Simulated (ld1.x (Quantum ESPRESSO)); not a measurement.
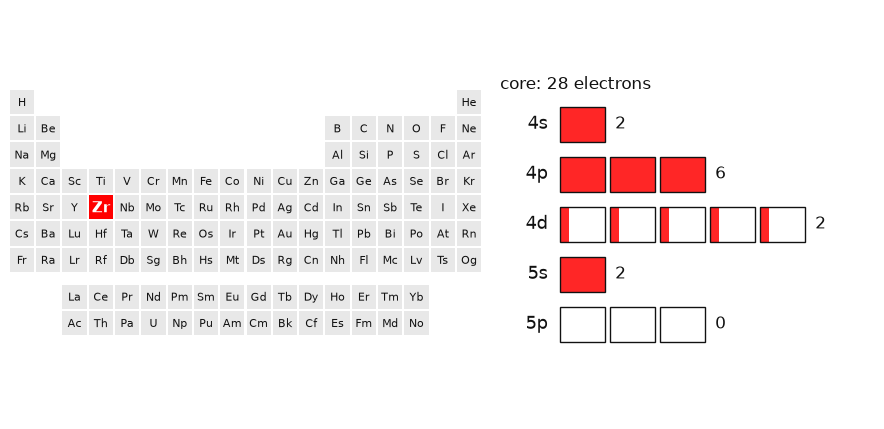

**Figure 1.** Left, the place of zirconium in the periodic table; right, the valence shells of the reference configuration: a box for each of the 2l + 1 orbitals, shaded by the share of the shell that is filled, with the electron count at the right. The shells are those of the unaltered input.

Pseudopotential generation for Zr

System: zirconium (Zr, Z = 40), core [Ar] 3d10, reference valence 4s2 4p6 4d2 5s2 5p0, valence charge 12. (This line and the method describe the unaltered input from which the odd one was made.)
Method: TM potential, PBE, fully relativistic, made with ld1.x (Quantum ESPRESSO) 7.5.

**Input file**
```
 &input
   title='Zr', zed=40., rel=2, dft='PBE', iswitch=3, isic=1,
   config='[Kr] 4d2 5s2 5p0', rel_dist='average',
   nld=5, rlderiv=2.65, eminld=-6.0, emaxld=5.0, deld=0.02
 /
 &inputp
   pseudotype=2, tm=.true., lloc=0,
   nlcc=.false.,
   file_pseudopw='Zr.UPF', file_wfcaegen='ae.wfc', file_wfcncgen='nc.wfc', file_beta='beta', file_chi='chi'
 /
3
4P  2  1   6.00   0.00  2.15  2.15  0.0
4D  3  2   2.00   0.00  2.45  2.45  0.0
4S  1  0   2.00   0.00  2.00  2.00  0.0
 &test
   configts(1)='4s2 4p6 4d2 5s2 5p0'
 /
```

Hardware: 1 CPU thread, shared host.

Command:
```bash
ld1.x < Zr.in > Zr.out
```

**The program's output**
```
     Program LD1 v.7.5

 %%%%%%%%%%%%%%%%%%%%%%%%%%%%%%%%%%%%%%%%%%%%%%%%%%%%%%%%%%%%%%%%%%%%%%%%%%%%%%
     Error in routine ld1_readin (1):
     SIC available with all-electron only
 %%%%%%%%%%%%%%%%%%%%%%%%%%%%%%%%%%%%%%%%%%%%%%%%%%%%%%%%%%%%%%%%%%%%%%%%%%%%%%

     stopping ...
```

**What the run reported**

| quantity | value |
| --- | --- |
| outcome | refused by the program |

**Diagnosis**

One thing in this input was made wrong on purpose: self-interaction correction asked for in a generation. The generator stopped with the message “ld1_readin: SIC available with all-electron only”.

Run time: the calculation behind this lasted 0.01 s of wall time on one thread (processor not recorded).
